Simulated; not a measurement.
# VMo2 in the C11b ordering: electron–phonon coupling and resistivity, part 4 of 5

Each step names its level of theory.

So far, coupling constant λ: step 5 (coupling and resistivity: q 2×2×2, k 6×6×6, scattering 8×8×8) 0.242; step 6 (k-mesh 8×8×8, scattering mesh 12×12×12) 0.240; step 8 (displacement 0.02 Å, supercell 2×2×2, method fd) 0.242. Also highest frequency, solved or plainly interpolated (cm⁻¹): step 4 (lattice stability: q 2×2×2, k 6×6×6) 300; step 5 300; step 6 294; step 8 300.

The structure was built from a prototype and need not be the compound's stable phase.

## 9. Relaxing tightly for phonons (PBE+D3(BJ), PAW)

The cell is relaxed again with the dispersion correction; in a dense metal this tests the correction and need not improve the cell.

This step: DFT PBE+D3(BJ), scalar-relativistic, plane waves, PAW.

input.yaml reads:

```yaml
crystal:
  lattice:
    - [3.1034014897, 0.0, 1.6643e-06]
    - [0.0, 3.1034014897, 1.6643e-06]
    - [1.5516982511, 1.5516982511, 4.6501040346]
  atoms:
    - { symbol: V, position: [0.0, 0.0, 0.0] }
    - { symbol: Mo, position: [0.6654219511, 0.6654219511, 0.6691560977] }
    - { symbol: Mo, position: [0.3345780489, 0.3345780489, 0.3308439023] }
kpoints:
  mp_grid: { grid: [10, 10, 10] }
hamiltonian:
  xc: pbe
  dispersion: d3bj
scf:
  occupations: { method: methfessel_paxton, width: 0.2 }
output:
  forces: true
  stress: true
  eigenvalues: true
relax:
  adjacent_minimum: "off"
  f_tol: 0.001
  max_steps: 60
  cell: { stress_tol: 0.01 }
```

On the command line:

```sh
> dft run input.yaml --threads 4 --pin off --max-ram 8192MiB --backend cpu --events-out ev --progress --plain --runs-dir out
```

Numbers of over 12 decimals in the logs are rounded to 6 here.

What it wrote:

```text
[the first part of the log is left out]
  E_paw        = -7515.349767  (= ΣΔE_a)
  E_vpaw       = -485.729834  (= ΣTr[D̂ρ^β])
  E_aug_tail   = 0.000343  (compensation charges beyond the density's cutoff)
  E_ewald      = -4788.351326
  E_disp       = -2.171176  (pairwise vdW)
  E_smearing   = 0.002572  (= −TS)
  E_closure    = 0.000000  (closes the sum)
  Σ components = -12826.957359   (vs F -12826.957359, Δ=0.00e0)
--- Forces (eV/Å), atoms counted from 1 ---
  atom   1  V     -0.00000000    -0.00000000     0.00000000
  atom   2  Mo     0.00000000     0.00000000    -0.00002686
  atom   3  Mo    -0.00000000    -0.00000000     0.00002686
  max |Σ_I F_I| component: 6.78e-21 eV/Å
--- Stress (GPa, compression-positive) ---
        0.005731      -0.000000      -0.000000
       -0.000000       0.005731      -0.000000
       -0.000000      -0.000000       0.006733
  P = ⅓ Tr σ = 0.0061 GPa (0.061 kbar)
--- Band table (eV; the first three rows and the last of 102) ---
[...]
--- Relaxed structure (6 steps of the walk, 5 accepted, 1 SCFs on fresh bases) ---
[...]
cell:  # Å, volume = 43.3234 Å³
    - [3.069094, -4.4132925915482645e-13, 1.6458951321868126e-6]
    - [-4.4132925915249435e-13, 3.069094, 1.6458951321824644e-6]
    - [1.534544, 1.534544, 4.599415]
  atoms:
    - { symbol: V, position: [0, 0, -1.0880642479140465e-19] }
    - { symbol: Mo, position: [0.664996, 0.664996, 0.670008] }
    - { symbol: Mo, position: [0.335004, 0.335004, 0.329992] }
```

Elapsed: 7.4 s, on 4 threads of Intel Xeon 6975P-C (Granite Rapids), shared host; peak memory 0.55 GiB.

The steps of the relaxation:

```
step  energy less that of the first step (eV)  largest force component (eV/Å)  pressure (GPa)  volume (Å³)
   1                                   0.0000                          0.0013           -7.85        44.79
   2                                   0.0354                          0.3425           12.65        41.44
   3                                  -0.0372                          0.0160           -0.59        43.43
   4                                  -0.0374                          0.0029            0.04        43.32
   5                                  -0.0374                          0.0001            0.01        43.32
   6                                  -0.0374                          0.0000            0.00        43.32
   7                                  -0.0369                          0.0000            0.01        43.32
```

The log counts 1 steps on a newly chosen plane-wave basis, not all of them marked here; energy and pressure can jump at such steps. Relaxation step 2 was tried and not accepted.

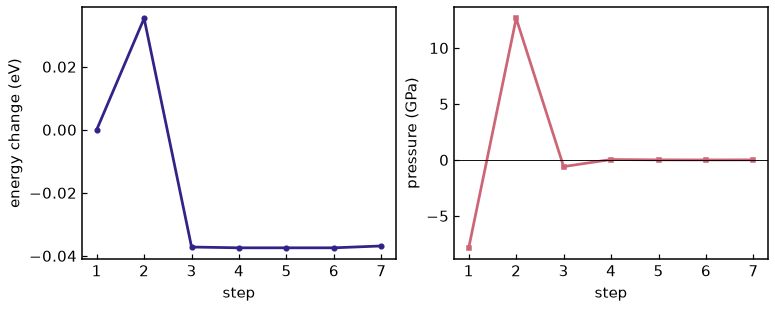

Energy and pressure along the relaxation.

```csv
"conventional cell, symmetrised",before,after,change
a (Å),3.103,3.069,-1.1 %
b (Å),3.103,3.069,-1.1 %
c (Å),9.300,9.199,-1.1 %
volume (Å³/atom),14.93,14.44,-3.3 %
```

Final coordinates:

```
V Mo
1.0
     3.06909    0.00000    0.00000
     0.00000    3.06909    0.00000
     1.53454    1.53454    4.59942
V Mo
1 2
Direct
  0.00000 0.00000 0.00000
  0.66500 0.66500 0.67001
  0.33500 0.33500 0.32999
```

Numbers from this step:

| Item | Value |
| --- | --- |
| pressure | 0.006065 GPa |
| volume per atom | 14.44 Å³ |

The largest force is now 2.7e-5 eV/Å and the largest stress component 0.0067 GPa, small enough for phonons.

## 10. Electron–phonon run: D3(BJ) dispersion

A dispersion correction changes the cell and the soft modes.

input.yaml reads:

```yaml
crystal:
  lattice:
    - [3.0690936223, 0.0, 1.6459e-06]
    - [0.0, 3.0690936223, 1.6459e-06]
    - [1.5345443446, 1.5345443446, 4.5994153535]
  atoms:
    - { symbol: V, position: [0.0, 0.0, 0.0] }
    - { symbol: Mo, position: [0.6649961011, 0.6649961011, 0.6700077978] }
    - { symbol: Mo, position: [0.3350038989, 0.3350038989, 0.3299922022] }
kpoints:
  mp_grid: { grid: [6, 6, 6] }
hamiltonian:
  xc: pbe
  dispersion: d3bj
scf:
  occupations: { method: methfessel_paxton, width: 0.2 }
output:
  eigenvalues: true
phonons:
  method: dfpt
  qmesh: [2, 2, 2]
  temperatures: { t_max: 1000, t_step: 50 }
  qpath:
    path:
      - [[0.0, 0.0, 0.0], [0.5, 0.5, 0.5], [0.5, 0.5, 0.75], [0.5, 0.0, 0.5], [0.0, 0.0, 0.0], [0.0, 0.0, 0.5], [0.44434229, 0.0, 0.72217114]]
      - [[0.55565771, 0.0, 0.27782886], [0.0, 0.0, 0.0]]
      - [[0.5, 0.5, 0.5], [0.55565771, 0.44434229, 0.5]]
      - [[0.44434229, 0.44434229, 0.94434229], [0.0, 0.0, 0.5]]
    npoints: 10
  electrical_resistivity:
    mesh: [8, 8, 8]
    temperatures: [20.0, 50.0, 77.0, 100.0, 150.0, 200.0, 300.0, 400.0, 600.0, 800.0]
  electron_occupations: "off"
```

What it wrote:

```text
[...]
Crystal: 3 atoms, lattice volume = 43.323 Å³
Basis set: ecut = 420 eV, 859 PW (Γ), exchange–correlation on 72×72×72 points (8 copies of the dense FFT grid, shifted against one another)
Bands: 25, of which v1, the nominal top of the filled ones, is band 21 counted from 1 (20 counted from 0)
Symmetry: 16 space group operations
k-points: 30 of 216
[...]
SCF iter   1: F=—  HF=-12826.934281 eV  |F-HF|=—  |Δ(HF+E_count)|=         —  Δρ=4.42e-3  dr2=5.03e-3  ethr=1.77e-3  ⟨swp⟩=4.9  Hψ=5710  notcnv=0
[...]
SCF iter   9: F=-12826.936120 eV  HF=-12826.936120 eV  |F-HF|=1.82e-12  |Δ(HF+E_count)|=  5.46e-12  S|Δr|=    0.00e0  Δρ=4.28e-8  dr2=7.87e-13  ethr=1.00e-12  ⟨swp⟩=7.9  Hψ=3514  notcnv=0
SCF 1 converged in 9 iterations: F = -12826.936120 eV  dr2 = 7.87e-13
[...]
Bands: 29, of which v1, the nominal top of the filled ones, is band 21 counted from 1 (20 counted from 0)
SCF iter   1: F=—  HF=-12826.934281 eV  |F-HF|=—  |Δ(HF+E_count)|=         —  Δρ=4.42e-3  dr2=5.03e-3  ethr=1.77e-3  ⟨swp⟩=4.9  Hψ=3080  notcnv=0
[...]
SCF iter   9: F=-12826.936120 eV  HF=-12826.936120 eV  |F-HF|=5.46e-12  |Δ(HF+E_count)|=  5.46e-12  S|Δr|=    0.00e0  Δρ=4.26e-8  dr2=7.96e-13  ethr=1.00e-12  ⟨swp⟩=2.0  Hψ=1606  notcnv=0
SCF 2 converged in 9 iterations: F = -12826.936120 eV  dr2 = 7.96e-13
[...]
SCF converged after 9 iterations
[...]
Free energy (F): -12826.936120 eV
[...]
Internal energy: -12826.936344 eV  (E = F + TS)
E sigma→0 (E₀):  -12826.936176 eV
Entropy (-TS):   0.000225 eV (0.075 meV/atom)
Fermi energy:    20.183309 eV
[...]
--- Band table (eV; the first three rows and the last of 30) ---
  k-point 0: bands = [... 17 lower, 19.6399, 19.6399, 19.6686, 21.5266, 21.5266, 21.5278, 21.5278, 22.3790, ... 4 higher]
  k-point 1: bands = [... 17 lower, 19.5870, 19.5870, 19.7822, 20.6830, 20.6830, 22.0843, 22.1150, 22.4798, ... 4 higher]
  k-point 2: bands = [... 17 lower, 19.4662, 19.4662, 20.1159, 20.2006, 20.2006, 21.2851, 21.3430, 22.7199, ... 4 higher]
  k-point 29: bands = [... 17 lower, 18.4618, 18.6644, 20.4861, 21.5476, 22.3439, 22.4772, 22.6519, 23.3401, ... 4 higher]
[...]
ASR residual: 1.800e-5 → 0.000e0 eV/Å²; symmetrization residual: 5.678e-7 eV/Å²
  pairwise dispersion correction: d3bj (s6 = 1.0, s8 = 0.7875, a1 = 0.4289, a2_bohr = 4.4407), with the weights of each atom's references fixed at the reference crystal's, and the forces and stress that the weights' published response gives there kept as a pressure on the atom's counted neighbours (hamiltonian.dispersion)
  ASR residual per site (eV/Å²): 1.80e-5 2.23e-6 2.23e-6
  Γ frequencies (cm⁻¹): 0.00 0.00 0.00 209.16 209.16 226.87 226.87 276.18 314.53
--- Phonons (arbitrary-q DFPT): 4 irreducible q on the 2×2×2 mesh ---
[...]
interpolated dispersion: 94 rows × 9 modes
[...]
--- Electrical resistivity: potentials and phonons of a 2×2×2 supercell ---
[...]
at the Fermi level of each mesh (of a tensor a third of its trace):
[...]
8×8×8                     0.7873              7.4709    0.2408    0.2382          25.404
          4×4×4                     0.8038              5.6838    0.2465    0.2500          26.284
  resistivity on the deck's mesh, µΩ·cm:
[...]
20.00     9.0231e-4              no     8.8078e-4     8.8078e-4     9.4538e-4       3.3951e-3         1.7465e-3
     50.00     6.2711e-2              no     6.3025e-2     6.3025e-2     6.2084e-2       1.0386e-1         7.2092e-2
     77.00     3.1345e-1              no     3.1136e-1     3.1137e-1     3.1763e-1       4.1663e-1         3.4031e-1
    100.00     6.6941e-1              no     6.6070e-1     6.6070e-1     6.8684e-1       8.0894e-1         7.1680e-1
    150.00      1.6349e0              no      1.6029e0      1.6029e0      1.6989e0        1.7942e0          1.7313e0
    200.00      2.6310e0              no      2.5727e0      2.5727e0      2.7478e0        2.7960e0          2.7744e0
    300.00      4.5268e0              no      4.4180e0      4.4180e0      4.7443e0        4.7323e0          4.7586e0
    400.00      6.3417e0              no      6.1860e0      6.1860e0      6.6530e0        6.6088e0          6.6592e0
    600.00      9.8944e0              no      9.6491e0      9.6491e0      1.0385e1        1.0300e1          1.0382e1
    800.00      1.3444e1              no      1.3108e1      1.3108e1      1.4117e1        1.3999e1          1.4106e1
[...]
vibrations of 8 cells: unjudged by the run; compare a larger repeat
[...]
```

The job ended after 70 s (4 threads; peak memory 0.87 GiB; 4.2 min of CPU time).

This step gave:

* zero point energy: 0.1243 eV/cell
* highest frequency, solved or plainly interpolated: 314.5 cm⁻¹
* Debye temperature (second moment): 426 K
* resistivity at 300 K: 4.527 μΩ cm, mean of the axes
* coupling constant λ: 0.2408
* density of states at the Fermi level: 0.7873 states/eV a spin and cell
* log mean phonon energy ħω_log: 25.4 meV
* transport coupling constant λ_tr: 0.2381, 0.2381, 0.2385 (xx, yy, zz)
* Drude plasma energy: 7.569, 7.569, 7.27 eV (xx, yy, zz)
* resistivity times mean free path: 7.085, 7.085, 7.229 × 10⁻¹⁶ Ω m² (xx, yy, zz)
* second-moment phonon energy ħω₂: 27.97 meV, from the broadened α²F curve

Resistivity, by row:

| T (K) | ρ_xx (μΩ cm) | ρ_yy | ρ_zz | ρ by Ziman's lowest order, mean | ρ by relaxation times, mean | within 2 % of the coarser mesh |
| --- | --- | --- | --- | --- | --- | --- |
| 20 | 8.81e-4 | 8.81e-4 | 9.45e-4 | 0.003395 | 0.001746 | no |
| 50 | 0.06302 | 0.06302 | 0.06208 | 0.1039 | 0.07209 | no |
| 77 | 0.3114 | 0.3114 | 0.3176 | 0.4166 | 0.3403 | no |
| 100 | 0.6607 | 0.6607 | 0.6868 | 0.8089 | 0.7168 | no |
| 150 | 1.603 | 1.603 | 1.699 | 1.794 | 1.731 | no |
| 200 | 2.573 | 2.573 | 2.748 | 2.796 | 2.774 | no |
| 300 | 4.418 | 4.418 | 4.744 | 4.732 | 4.759 | no |
| 400 | 6.186 | 6.186 | 6.653 | 6.609 | 6.659 | no |
| 600 | 9.649 | 9.649 | 10.38 | 10.3 | 10.38 | no |
| 800 | 13.11 | 13.11 | 14.12 | 14 | 14.11 | no |

By its own test the run is not converged in the mesh. λ = 0.241 and 4.53 μΩ cm at 300 K, against 0.242 and 5.03 in the run with q 2×2×2, k 6×6×6, scattering 8×8×8 (-0.6 % and -9.9 %). The run's own test puts 98 % between its two finest meshes on the component of the resistivity at 300 K that moves most, more than that change; on the next coarser mesh the mean ρ changes by -10.6 % between the two runs, against -9.9 % on the finest.

## 11. Coupling and resistivity: q 3×3×3, k 9×9×9, scattering 16×16×16

The next rung changes the q mesh, which sets the reach of the force constants and couplings; the k mesh of the density and its response; the scattering mesh, which samples the Fermi surface; the phonon self-energy between the q points, now taken in.

This step: DFT PBE, scalar-relativistic, plane waves, PAW.

input.yaml reads:

```yaml
crystal:
  lattice:
    - [3.1035034862, 0.0, 1.6643e-06]
    - [0.0, 3.1035034862, 1.6643e-06]
    - [1.5517492495, 1.5517492495, 4.6497902327]
  atoms:
    - { symbol: V, position: [0.0, 0.0, 0.0] }
    - { symbol: Mo, position: [0.6654213745, 0.6654213745, 0.669157251] }
    - { symbol: Mo, position: [0.3345786255, 0.3345786255, 0.330842749] }
kpoints:
  mp_grid: { grid: [9, 9, 9] }
hamiltonian:
  xc: pbe
scf:
  occupations: { method: methfessel_paxton, width: 0.2 }
output:
  eigenvalues: true
phonons:
  method: dfpt
  qmesh: [3, 3, 3]
  temperatures: { t_max: 1000, t_step: 50 }
  qpath:
    path:
      - [[0.0, 0.0, 0.0], [0.5, 0.5, 0.5], [0.5, 0.5, 0.75], [0.5, 0.0, 0.5], [0.0, 0.0, 0.0], [0.0, 0.0, 0.5], [0.44431374, 0.0, 0.72215687]]
      - [[0.55568626, 0.0, 0.27784313], [0.0, 0.0, 0.0]]
      - [[0.5, 0.5, 0.5], [0.55568626, 0.44431374, 0.5]]
      - [[0.44431374, 0.44431374, 0.94431374], [0.0, 0.0, 0.5]]
    npoints: 10
  electrical_resistivity:
    mesh: [16, 16, 16]
    temperatures: [20.0, 50.0, 77.0, 100.0, 150.0, 200.0, 300.0, 400.0, 600.0, 800.0]
```

What it wrote:

```text
[...]
Crystal: 3 atoms, lattice volume = 44.786 Å³
Basis set: ecut = 420 eV, 891 PW (Γ), exchange–correlation on 72×72×72 points (8 copies of the dense FFT grid, shifted against one another)
Bands: 25, of which v1, the nominal top of the filled ones, is band 21 counted from 1 (20 counted from 0)
Symmetry: 16 space group operations
k-points: 75 of 729
[...]
600.00      1.0887e1              no      1.0463e1      1.0463e1      1.1736e1        1.1407e1          1.1387e1
    800.00      1.4660e1              no      1.4081e1      1.4081e1      1.5817e1        1.5389e1          1.5329e1
[...]
vibrations of 27 cells: unjudged by the run; compare a larger repeat
[...]
at the force constants' own smearing the fine mesh and the k-points of their solves give squared frequencies that differ by 3.1 % of the larger at the most, at (0, 0.3333, 0)
[key lines of the parts left out:]
SCF converged after 9 iterations
Free energy (F): -12824.814220 eV
Fermi energy:    19.469743 eV
```

Run time: 12 min. Hardware: 4 threads; peak memory 6.3 GiB; 46 min of CPU time.

This step gave:

```
volume per atom                                   : 14.93 Å³
zero point energy                                 : 0.1184 eV/cell
highest frequency, solved or plainly interpolated : 296.6 cm⁻¹
Debye temperature (second moment)                 : 406 K
resistivity at 300 K                              : 5.127 μΩ cm, mean of the axes
coupling constant λ                               : 0.2454
density of states at the Fermi level              : 0.8128 states/eV a spin and cell
log mean phonon energy ħω_log                     : 24.42 meV
transport coupling constant λ_tr                  : 0.2425, 0.2425, 0.2436 (xx, yy, zz)
Drude plasma energy                               : 7.176, 7.176, 6.784 eV (xx, yy, zz)
resistivity times mean free path                  : 7.531, 7.531, 8.082 × 10⁻¹⁶ Ω m² (xx, yy, zz)
second-moment phonon energy ħω₂                   : 26.71 meV, from the broadened α²F curve
```

Solved on the 3×3×3 mesh alone; all other wavevectors are interpolated. Phonon branches along the path, in cm⁻¹:

```
     point  branch 1  branch 2  branch 3  branch 4  branch 5  branch 6  branch 7  branch 8  branch 9
         Γ         0         0         0       200       200       213       213       266       294
         X       189       207       207       212       233       248       253       259       283
         P       194       207       207       208       238       238       252       274       274
         N       159       164       167       189       208       215       259       279       289
         Γ         0         0         0       200       200       213       213       266       294
         M        95        95       126       126       201       230       276       276       295
         S       155       163       167       192       200       212       262       277       288
jump to S0       155       163       167       192       200       212       262       277       288
         Γ         0         0         0       200       200       213       213       266       294
 jump to X       189       207       207       212       233       248       253       259       283
         R       189       205       206       213       231       242       258       259       282
 jump to G       189       205       206       213       231       242       258       259       282
         M        95        95       126       126       201       230       276       276       295
```

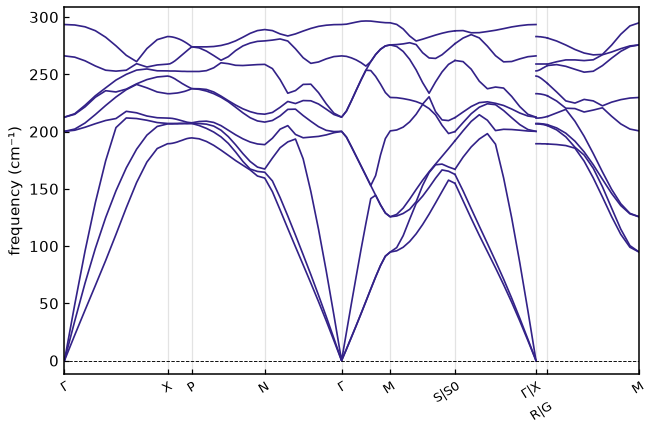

Phonon branches along the path.

By its own test the run is not converged in the mesh. λ = 0.245 and 5.13 μΩ cm at 300 K, against 0.240 and 5.26 in the run with q 2×2×2, k 8×8×8, scattering 12×12×12 (+2.4 % and -2.6 %). The run's own test puts 5 % between its two finest meshes on the component of the resistivity at 300 K that moves most, more than that change.

(Continued in part 5 of 5.)

[Logs are printed without paths, hosts, clocks, repeated set-up lines and the standing remarks that a program may print on its own settings, such as how far it seeks lower states.]

[Hosts, paths, dates, database ids (printed as entryN), source tags and the programs' standing remarks are cut or masked in the printed files.]
